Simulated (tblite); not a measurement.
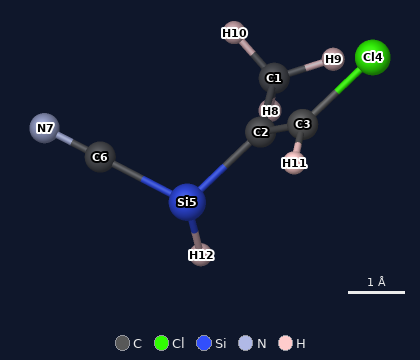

*The structure as given in the input (ball-and-stick view, seen at a tilt; atoms are numbered from 1 in the order of the input).*

Bond lengths as drawn: C–C 1.32 to 1.50 Å, C–Cl 1.76 Å, C–H 1.09 to 1.12 Å, C–N 1.16 Å, C–Si 1.81 to 1.84 Å and H–Si 1.47 Å.

## Geometry relaxation, with input and output: C4H5ClNSi (part 1 of 4)

The run: geometry relaxation of C4H5ClNSi, multiplicity 2. Method and program: GFN2-xTB geometry optimisation, gas phase (tblite 0.8.0).

It belongs to a series of runs on one base structure; here: H removed from Si.

Input file:
```
{"job": {"kind": "relax", "xc": "GFN2-xTB", "basis": "xTB"}, "charge": 0, "multiplicity": 2}
C     -0.567200    -1.146100    -0.339900
C     -0.384700     0.321100    -0.091400
C     -1.474300     0.999400     0.236500
Cl    -3.063400     0.258200     0.331300
Si     1.278100     1.100300    -0.187300
C      2.417800     0.209300     0.903900
N      3.147800    -0.359300     1.601700
H      0.069000    -1.384300    -1.206700
H     -1.622000    -1.317600    -0.678200
H     -0.278100    -1.765100     0.519700
H     -1.374600     2.072200     0.425400
H      1.852800     1.011300    -1.540900
```

The first line tells a small driver script what to run in tblite; the rest is the geometry in Å.

Hardware: 1 CPU thread, shared host.

Launched with:
```bash
OMP_NUM_THREADS=1 python <driver script> task.json out
```

The program's output:
```
step      E/eV     max force
  0    -548.81140    1.741
  1    -548.87350    3.570
  2    -548.93242    1.339
  3    -548.97695    0.517
  4    -549.00794    0.411
  5    -549.03416    0.444
  6    -549.04838    0.317
  7    -549.05721    0.254
  8    -549.06389    0.265
  9    -549.06971    0.314
 10    -549.07439    0.237
 11    -549.07784    0.145
 12    -549.08037    0.133
 13    -549.08272    0.142
 14    -549.08480    0.132
 15    -549.08621    0.092
 16    -549.08690    0.067
 17    -549.08731    0.057
 18    -549.08782    0.076
 19    -549.08853    0.072
 20    -549.08933    0.077
 21    -549.09007    0.085
 22    -549.09080    0.078
 23    -549.09175    0.098
 24    -549.09296    0.108
 25    -549.09405    0.078
 26    -549.09475    0.067
 27    -549.09527    0.054
 28    -549.09587    0.074
 29    -549.09658    0.082
 30    -549.09715    0.057
 31    -549.09747    0.040
 32    -549.09775    0.054
 33    -549.09813    0.073
 34    -549.09864    0.088
 35    -549.09919    0.077
 36    -549.09966    0.050
 37    -549.10008    0.059
 38    -549.10056    0.073
 39    -549.10114    0.075
 40    -549.10173    0.074
 41    -549.10230    0.062
 42    -549.10292    0.079
 43    -549.10381    0.099
 44    -549.10514    0.143
 45    -549.10703    0.118
 46    -549.10316    0.464
 47    -549.10892    0.086
 48    -549.10979    0.081
 49    -549.10801    0.354
 50    -549.11252    0.098
 51    -549.11406    0.099
 52    -549.11549    0.370
 53    -549.12015    0.152
 54    -549.12347    0.171
 55    -549.13136    0.391
 56    -549.13733    0.237
 57    -549.14315    0.277
 58    -549.15193    0.539
 59    -549.16660    0.341
 60    -549.17656    1.176
 61    -549.19531    0.158
 62    -549.20096    0.264
 63    -549.20340    0.688
 64    -549.20875    0.326
 65    -549.21194    0.285
 66    -549.21643    0.245
 67    -549.22391    0.249
 68    -549.23012    0.261
 69    -549.23689    0.346
 70    -549.24438    0.279
 71    -549.24991    0.162
 72    -549.25289    0.150
 73    -549.25505    0.249
 74    -549.25652    0.141
 75    -549.25786    0.176
 76    -549.25950    0.162
 77    -549.26175    0.130
 78    -549.26326    0.102
 79    -549.26435    0.103
 80    -549.26521    0.101
 81    -549.26627    0.201
 82    -549.26736    0.148
 83    -549.26818    0.073
 84    -549.26855    0.061
 85    -549.26884    0.039
 86    -549.26916    0.039
 87    -549.26928    0.029
 88    -549.26940    0.031
 89    -549.26951    0.047
 90    -549.26965    0.060
 91    -549.26981    0.060
 92    -549.26994    0.038
 93    -549.27004    0.027
 94    -549.27011    0.021
 95    -549.27018    0.021
 96    -549.27023    0.020
 97    -549.27029    0.017
 98    -549.27033    0.017
 99    -549.27037    0.016
100    -549.27041    0.016
101    -549.27046    0.020
102    -549.27053    0.026
103    -549.27063    0.031
104    -549.27073    0.027
105    -549.27081    0.021
106    -549.27086    0.026
107    -549.27091    0.035
108    -549.27096    0.040
109    -549.27101    0.038
110    -549.27106    0.030
111    -549.27113    0.020
112    -549.27121    0.029
113    -549.27129    0.026
114    -549.27133    0.013
115    -549.27134    0.006
```

Trajectory as extended XYZ (Å, eV, eV/Å), 66 of the 116 frames kept, from step=0 to step=115:
```
12
Properties=species:S:1:pos:R:3:forces:R:3 step=0 energy=-548.81140
C    -0.5672   -1.1461   -0.3399    0.1360  -0.1580  -1.2470
C    -0.3847    0.3211   -0.0914   -1.4040  -0.9000   0.5010
C    -1.4743    0.9994    0.2365   -0.1340   0.7420   0.0780
Cl   -3.0634    0.2582    0.3313    0.4500   0.7810   0.1430
Si    1.2781    1.1003   -0.1873    0.4900   0.3380  -0.8120
C     2.4178    0.2093    0.9039    1.0180  -0.8520   0.9690
N     3.1478   -0.3593    1.6017   -0.4980   0.4910  -0.4240
H     0.0690   -1.3843   -1.2067   -0.0410  -0.3750   0.3800
H    -1.6220   -1.3176   -0.6782    0.9940  -0.1610   0.6040
H    -0.2781   -1.7651    0.5197   -0.2330   0.2490  -0.3750
H    -1.3746    2.0722    0.4254   -0.7050  -0.3660   0.0380
H     1.8528    1.0113   -1.5409   -0.0750   0.2110   0.1460
12
Properties=species:S:1:pos:R:3:forces:R:3 step=2 energy=-548.93242
C    -0.5625   -1.1524   -0.3791    0.1130  -0.0400   0.7070
C    -0.4274    0.2925   -0.0742    0.8020   0.5010  -0.0030
C    -1.4808    1.0227    0.2390   -0.2090  -0.5270  -0.0800
Cl   -3.0486    0.2878    0.3370   -0.2100   0.5210   0.1640
Si    1.2931    1.1084   -0.2120   -0.6130  -0.4560   0.2430
C     2.4251    0.2016    0.9104    0.8680  -0.6810   0.7580
N     3.1571   -0.3627    1.6126   -0.7030   0.6160  -0.5970
H     0.0704   -1.3993   -1.1965    0.5830  -0.4350  -0.5670
H    -1.5883   -1.3252   -0.6573   -0.2520  -0.4360  -0.0150
H    -0.2871   -1.7553    0.5041   -0.1400   0.1760  -0.4440
H    -1.4007    2.0624    0.4278   -0.3810   0.6200   0.2210
H     1.8510    1.0189   -1.5377    0.1430   0.1410  -0.3860
12
Properties=species:S:1:pos:R:3:forces:R:3 step=4 energy=-549.00794
C    -0.5558   -1.1529   -0.3734    0.1160   0.1220  -0.3130
C    -0.4132    0.3019   -0.0709   -0.1460   0.0090  -0.0050
C    -1.4857    1.0165    0.2378    0.1350   0.1940   0.0280
Cl   -3.0542    0.3108    0.3438   -0.2120   0.3330   0.1140
Si    1.2804    1.0934   -0.2084    0.1600  -0.2270  -0.0110
C     2.4325    0.1948    0.9149   -0.1280   0.0510  -0.1720
N     3.1562   -0.3587    1.6148    0.1690  -0.0460   0.2210
H     0.0865   -1.4157   -1.2084    0.1140  -0.1890   0.0150
H    -1.5888   -1.3413   -0.6535    0.0430  -0.2550   0.0280
H    -0.2918   -1.7508    0.4909    0.0640  -0.1180   0.0590
H    -1.4194    2.0759    0.4347   -0.3070  -0.0100   0.0800
H     1.8546    1.0254   -1.5483   -0.0090   0.1370  -0.0450
12
Properties=species:S:1:pos:R:3:forces:R:3 step=5 energy=-549.03416
C    -0.5481   -1.1513   -0.3830    0.0130   0.0300  -0.2920
C    -0.4143    0.3037   -0.0663   -0.2220  -0.0950  -0.1540
C    -1.4866    1.0205    0.2381    0.0890   0.3230   0.0830
Cl   -3.0608    0.3386    0.3519   -0.2480   0.1660   0.0690
Si    1.2785    1.0795   -0.2103    0.3670  -0.1270  -0.0590
C     2.4370    0.1891    0.9163   -0.2780   0.1430  -0.3150
N     3.1596   -0.3564    1.6218    0.2700  -0.1160   0.3130
H     0.1003   -1.4334   -1.2145   -0.0280  -0.0180   0.1390
H    -1.5829   -1.3593   -0.6471    0.0570  -0.1470  -0.0690
H    -0.2947   -1.7491    0.4812    0.1680  -0.1600   0.1750
H    -1.4432    2.0832    0.4416   -0.1270  -0.1150   0.0430
H     1.8564    1.0342   -1.5557   -0.0610   0.1160   0.0660
12
Properties=species:S:1:pos:R:3:forces:R:3 step=7 energy=-549.05721
C    -0.5411   -1.1526   -0.3980   -0.0960  -0.0960   0.1120
C    -0.4229    0.3048   -0.0699   -0.0250  -0.0410  -0.2490
C    -1.4861    1.0329    0.2413   -0.1030   0.0560   0.0490
Cl   -3.0785    0.3763    0.3635   -0.1240   0.0430   0.0130
Si    1.2890    1.0590   -0.2155    0.0930  -0.0560  -0.0490
C     2.4411    0.1801    0.9143    0.0380  -0.1020  -0.0170
N     3.1658   -0.3514    1.6346    0.0200   0.0680   0.0680
H     0.1149   -1.4525   -1.2166   -0.0710   0.1120   0.1050
H    -1.5743   -1.3852   -0.6450    0.0160  -0.0570  -0.1640
H    -0.2902   -1.7516    0.4750    0.1740  -0.0200   0.0640
H    -1.4723    2.0902    0.4520    0.1130   0.0030   0.0410
H     1.8560    1.0493   -1.5619   -0.0360   0.0900   0.0280
12
Properties=species:S:1:pos:R:3:forces:R:3 step=9 energy=-549.06971
C    -0.5438   -1.1590   -0.3979   -0.0490  -0.0120   0.1790
C    -0.4324    0.3069   -0.0884    0.0540  -0.0350  -0.0680
C    -1.4882    1.0389    0.2446   -0.1740  -0.0780  -0.0250
Cl   -3.0971    0.3978    0.3704    0.0730   0.0390  -0.0070
Si    1.3000    1.0436   -0.2200   -0.2410  -0.0480   0.0120
C     2.4449    0.1688    0.9109    0.1920  -0.2040   0.1410
N     3.1708   -0.3441    1.6464   -0.0830   0.1250  -0.0420
H     0.1171   -1.4537   -1.2102   -0.0090   0.0690  -0.0040
H    -1.5707   -1.4029   -0.6565   -0.0110  -0.0580  -0.0760
H    -0.2749   -1.7552    0.4780    0.0490   0.1130  -0.0410
H    -1.4780    2.0947    0.4603    0.1720   0.0070   0.0150
H     1.8535    1.0636   -1.5637    0.0270   0.0810  -0.0850
12
Properties=species:S:1:pos:R:3:forces:R:3 step=11 energy=-549.07784
C    -0.5488   -1.1632   -0.3911    0.0080   0.0490  -0.0720
C    -0.4411    0.3071   -0.1033   -0.0260  -0.0530   0.1150
C    -1.4950    1.0381    0.2443   -0.0300   0.0200  -0.0500
Cl   -3.1051    0.4105    0.3736    0.0630   0.0120  -0.0030
Si    1.2963    1.0315   -0.2220   -0.1150  -0.0740   0.0260
C     2.4502    0.1557    0.9091   -0.0120  -0.0480  -0.0310
N     3.1753   -0.3368    1.6573    0.0070   0.0460   0.0310
H     0.1153   -1.4479   -1.2041    0.0250   0.0100  -0.0380
H    -1.5693   -1.4162   -0.6687   -0.0040  -0.0660   0.0520
H    -0.2610   -1.7522    0.4812   -0.0400   0.1030   0.0040
H    -1.4682    2.0954    0.4654    0.1270  -0.0650  -0.0240
H     1.8526    1.0773   -1.5677   -0.0030   0.0670  -0.0110
12
Properties=species:S:1:pos:R:3:forces:R:3 step=12 energy=-549.08037
C    -0.5503   -1.1635   -0.3905    0.0130   0.0290  -0.1290
C    -0.4449    0.3059   -0.1048   -0.0350  -0.0520   0.1140
C    -1.4982    1.0378    0.2428    0.0390   0.0540  -0.0370
Cl   -3.1056    0.4152    0.3745    0.0020  -0.0090  -0.0020
Si    1.2917    1.0258   -0.2222    0.0120  -0.0730   0.0120
C     2.4518    0.1501    0.9079   -0.0870   0.0100  -0.0870
N     3.1770   -0.3333    1.6617    0.0230   0.0280   0.0380
H     0.1156   -1.4460   -1.2032    0.0250   0.0020  -0.0390
H    -1.5686   -1.4222   -0.6711   -0.0080  -0.0600   0.0730
H    -0.2578   -1.7482    0.4818   -0.0480   0.0700   0.0300
H    -1.4620    2.0943    0.4665    0.1000  -0.0550  -0.0280
H     1.8524    1.0835   -1.5695   -0.0350   0.0560   0.0540
12
Properties=species:S:1:pos:R:3:forces:R:3 step=14 energy=-549.08480
C    -0.5521   -1.1640   -0.3952   -0.0010  -0.0460  -0.0550
C    -0.4525    0.3011   -0.1022    0.0290  -0.0300  -0.0030
C    -1.5019    1.0393    0.2383    0.0710   0.0300   0.0110
Cl   -3.1077    0.4253    0.3766   -0.0650  -0.0190  -0.0110
Si    1.2849    1.0108   -0.2224    0.1250  -0.0250  -0.0090
C     2.4523    0.1384    0.9034   -0.0740   0.0240  -0.0410
N     3.1794   -0.3236    1.6700   -0.0180   0.0360  -0.0230
H     0.1186   -1.4436   -1.2048    0.0080  -0.0020  -0.0380
H    -1.5676   -1.4376   -0.6711   -0.0180  -0.0300   0.0550
H    -0.2550   -1.7367    0.4830   -0.0340  -0.0010   0.0240
H    -1.4468    2.0915    0.4678    0.0470   0.0260  -0.0140
H     1.8495    1.0985   -1.5695   -0.0700   0.0370   0.1050
12
Properties=species:S:1:pos:R:3:forces:R:3 step=16 energy=-549.08690
C    -0.5529   -1.1666   -0.3995   -0.0020  -0.0380   0.0320
C    -0.4541    0.2975   -0.1014    0.0310  -0.0030  -0.0590
C    -1.5004    1.0408    0.2366    0.0280  -0.0240   0.0240
Cl   -3.1114    0.4298    0.3769    0.0120   0.0210  -0.0230
Si    1.2861    1.0020   -0.2225   -0.0030   0.0270   0.0080
C     2.4497    0.1330    0.9000    0.0060  -0.0090   0.0350
N     3.1792   -0.3164    1.6725   -0.0130   0.0170  -0.0210
H     0.1207   -1.4428   -1.2081   -0.0190  -0.0180  -0.0210
H    -1.5683   -1.4472   -0.6682   -0.0110  -0.0060   0.0240
H    -0.2556   -1.7311    0.4845   -0.0110  -0.0370  -0.0080
H    -1.4364    2.0918    0.4678    0.0150   0.0310  -0.0070
H     1.8446    1.1084   -1.5647   -0.0320   0.0400   0.0160
12
Properties=species:S:1:pos:R:3:forces:R:3 step=18 energy=-549.08782
C    -0.5534   -1.1700   -0.3996    0.0010   0.0080   0.0050
C    -0.4529    0.2958   -0.1055   -0.0140  -0.0080  -0.0100
C    -1.4972    1.0404    0.2378    0.0070  -0.0040   0.0030
Cl   -3.1122    0.4329    0.3753    0.0600   0.0370  -0.0200
Si    1.2871    1.0006   -0.2216   -0.0610   0.0360   0.0270
C     2.4478    0.1313    0.9000    0.0080   0.0020   0.0210
N     3.1791   -0.3131    1.6730    0.0230  -0.0140   0.0210
H     0.1196   -1.4437   -1.2105   -0.0350  -0.0370   0.0020
H    -1.5696   -1.4512   -0.6655   -0.0030   0.0020   0.0160
H    -0.2562   -1.7323    0.4853    0.0060  -0.0410  -0.0090
H    -1.4311    2.0933    0.4670    0.0080  -0.0270  -0.0140
H     1.8402    1.1154   -1.5616    0.0010   0.0460  -0.0420
12
Properties=species:S:1:pos:R:3:forces:R:3 step=19 energy=-549.08853
C    -0.5538   -1.1730   -0.3996   -0.0020   0.0300  -0.0180
C    -0.4523    0.2939   -0.1094   -0.0320  -0.0130   0.0330
C    -1.4943    1.0398    0.2389   -0.0030   0.0140  -0.0210
Cl   -3.1111    0.4367    0.3732    0.0610   0.0360  -0.0130
Si    1.2863    1.0005   -0.2202   -0.0540   0.0300   0.0280
C     2.4464    0.1298    0.9007   -0.0010   0.0210   0.0010
N     3.1797   -0.3105    1.6739    0.0380  -0.0300   0.0400
H     0.1176   -1.4457   -1.2125   -0.0430  -0.0490   0.0170
H    -1.5707   -1.4547   -0.6625   -0.0040   0.0070   0.0090
H    -0.2567   -1.7345    0.4856    0.0200  -0.0370  -0.0090
H    -1.4262    2.0940    0.4660    0.0070  -0.0560  -0.0160
H     1.8364    1.1229   -1.5600    0.0120   0.0480  -0.0520
12
Properties=species:S:1:pos:R:3:forces:R:3 step=21 energy=-549.09007
C    -0.5553   -1.1789   -0.4002   -0.0180   0.0180  -0.0160
C    -0.4519    0.2884   -0.1154   -0.0050  -0.0160   0.0830
C    -1.4878    1.0389    0.2396   -0.0160   0.0220  -0.0630
Cl   -3.1056    0.4474    0.3678   -0.0120   0.0100   0.0060
Si    1.2823    1.0017   -0.2159    0.0270  -0.0020   0.0010
C     2.4440    0.1270    0.9032   -0.0020   0.0530  -0.0220
N     3.1818   -0.3053    1.6768    0.0200  -0.0330   0.0260
H     0.1107   -1.4534   -1.2169   -0.0410  -0.0520   0.0270
H    -1.5736   -1.4624   -0.6545   -0.0190   0.0170  -0.0130
H    -0.2572   -1.7407    0.4849    0.0450  -0.0170  -0.0160
H    -1.4139    2.0932    0.4625    0.0120  -0.0420  -0.0060
H     1.8276    1.1433   -1.5580    0.0100   0.0420  -0.0070
12
Properties=species:S:1:pos:R:3:forces:R:3 step=23 energy=-549.09175
C    -0.5582   -1.1839   -0.4005   -0.0220  -0.0420   0.0370
C    -0.4504    0.2818   -0.1144    0.0530  -0.0120   0.0430
C    -1.4827    1.0386    0.2352   -0.0130  -0.0150  -0.0540
Cl   -3.1004    0.4582    0.3624   -0.0960  -0.0170   0.0090
Si    1.2799    1.0042   -0.2117    0.0750  -0.0350  -0.0340
C     2.4435    0.1284    0.9063    0.0380   0.0450  -0.0020
N     3.1836   -0.3024    1.6797   -0.0330  -0.0060  -0.0250
H     0.1003   -1.4660   -1.2198   -0.0170  -0.0180  -0.0010
H    -1.5783   -1.4673   -0.6470   -0.0310   0.0280  -0.0130
H    -0.2547   -1.7487    0.4819    0.0340   0.0040  -0.0200
H    -1.4012    2.0899    0.4584    0.0140   0.0380   0.0080
H     1.8198    1.1665   -1.5566   -0.0030   0.0310   0.0530
```

The GFN2-xTB geometry optimisation behind this (12 atoms in its input) took 0.69 s on one thread of Arm Neoverse V2, with a peak memory of 0.18 GiB. The machine was shared with other jobs.
